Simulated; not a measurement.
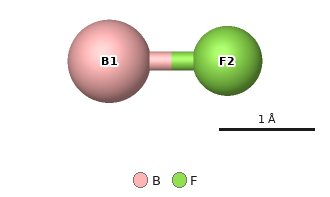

Figure 1. The structure as given in the input (ball-and-stick view, seen on its broad side; atoms are numbered from 1 in the order of the input).

## Single-point calculation, with input and output: BF

- system: BF
- method: B3LYP/6-311+G**, RKS, dispersion D3(BJ)

The input:
```yaml
crystal:
  periodic: [false, false, false]
  atoms:
    - {symbol: B, position_ang: [2.157610, 1.723880, -3.289370]}
    - {symbol: F, position_ang: [2.084810, 0.576610, -2.812930]}
basis:
  gaussian:
    orbitals: 6-311+G_st__st_.json
    ghost_atoms: [{symbol: Si, position_ang: [-0.000240, 0.000230, 0.001470]}, {symbol: H, position_ang: [-0.019890, -0.007790, 1.639910]}, {symbol: H, position_ang: [0.021790, 0.007860, -1.642440]}, {symbol: H, position_ang: [1.490630, 0.011850, 0.019200]}, {symbol: H, position_ang: [-0.757550, 1.285100, -0.002620]}, {symbol: H, position_ang: [-0.734730, -1.297250, -0.015520]}]
magnetization:
  spin_polarized: false
  initial_magnetization: 0
hamiltonian:
  xc: {name: B3LYP}
  dispersion: d3bj
```

Machine: 1 thread of Intel Xeon @ 2.70GHz, 189 GiB of memory available, shared host.

Command:
```bash
dft run run.yaml --threads 1 --pin off --max-ram 2610MiB --events-out events.jsonl --progress --plain --runs-dir runs
```

The program's output:
```
Functional definition: B3LYP
  name "B3LYP"
  parameter a0 = 0.2
  parameter ax = 0.72
  parameter ac = 0.81
  exchange = (1 - a0 - ax)*slater_x + ax*b88_x + a0*exact_x
  correlation = (1 - ac)*vwn_rpa_c + ac*lyp_c
770 factors; their error is unknown
mean field evaluation 1: about -3392.2528 eV, gradient 2.8e1 eV
mean field evaluation 2: about -3390.4438 eV, gradient 4.7e1 eV
mean field evaluation 4: about -3393.2863 eV, gradient 2.7e-1 eV
mean field evaluation 8: about -3393.2868 eV, gradient 6.0e-2 eV
mean field -3393.28681071 eV, -124.7009902413 hartree, gradient 2.8e-5 eV, S^2 0.000000; 0 other end points of the search recorded, 0 dependent functions left out
reference -3393.28702857 eV, -124.7009982473 hartree; 7, 7 occupied and 98, 98 virtual orbitals, 770 factors
Total energy: -3393.30328235 eV, -124.7015955629 hartree
```

Key numbers:

```csv
quantity,value
outcome,converged
total energy,−124.701596 hartree
SCF energy,−124.700998 hartree
dispersion energy,−0.000597 hartree
basis functions,105
SCF solution under orbital rotations,stable
wall time,1.8 s
peak memory,0.15 GiB
```
